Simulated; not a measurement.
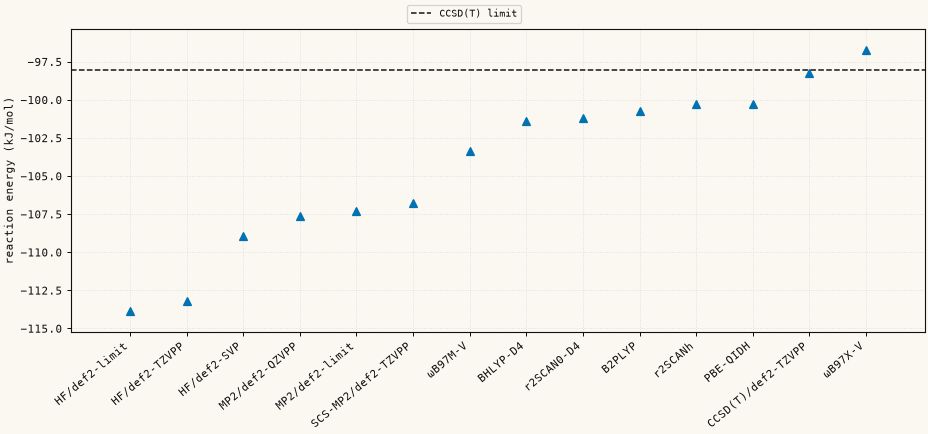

Electronic reaction energy of Si₂H₃ClF₂ (F[Si](F)([SiH3])Cl) + HCl (Cl) → SiCl₂F₂ (F[Si](F)(Cl)Cl) + SiH₄ ([SiH4]) (SMILES in brackets) at several levels (functionals in def2-TZVPP unless a basis is named), isolated molecules at PBE0-D4 triple-zeta geometries, minima by their frequencies, no zero-point or thermal terms. The line is frozen-core CCSD(T) at the basis limit (MP2 extrapolated from triple and quadruple zeta, plus CCSD(T) less MP2 in a smaller set). B2PLYP and PBE-QIDH hold a correlation term that converges slowly with the basis, so part of the distance to the limit is basis error. No dispersion term is added to B2PLYP, r2SCANh and PBE-QIDH. The distance of HF/def2-SVP, MP2/def2-QZVPP, SCS-MP2/def2-TZVPP and CCSD(T)/def2-TZVPP to the limit includes basis error.

> What do zero-point energy and temperature add?

Zero-point change 2.9 kJ/mol; at 298.15 K and 1 bar the CCSD(T) limit plus thermal terms gives an enthalpy of reaction of −98.0 and a free energy of −91.6 kJ/mol (harmonic PBE0-D4 modes, ideal gas).

> Give the values.

| level | kJ/mol | less CCSD(T) limit |
| --- | --- | --- |
| HF/def2-limit | −113.8 | −15.8 |
| HF/def2-TZVPP | −113.2 | −15.1 |
| HF/def2-SVP | −108.9 | −10.9 |
| MP2/def2-QZVPP | −107.6 | −9.6 |
| MP2/def2-limit | −107.3 | −9.3 |
| SCS-MP2/def2-TZVPP | −106.8 | −8.7 |
| ωB97M-V | −103.3 | −5.3 |
| BHLYP-D4 | −101.4 | −3.3 |
| r2SCAN0-D4 | −101.2 | −3.1 |
| B2PLYP | −100.7 | −2.7 |
| r2SCANh | −100.3 | −2.2 |
| PBE-QIDH | −100.3 | −2.2 |
| CCSD(T)/def2-TZVPP | −98.3 | −0.2 |
| ωB97X-V | −96.7 | 1.3 |
| CCSD(T) limit | −98.1 | 0.0 |
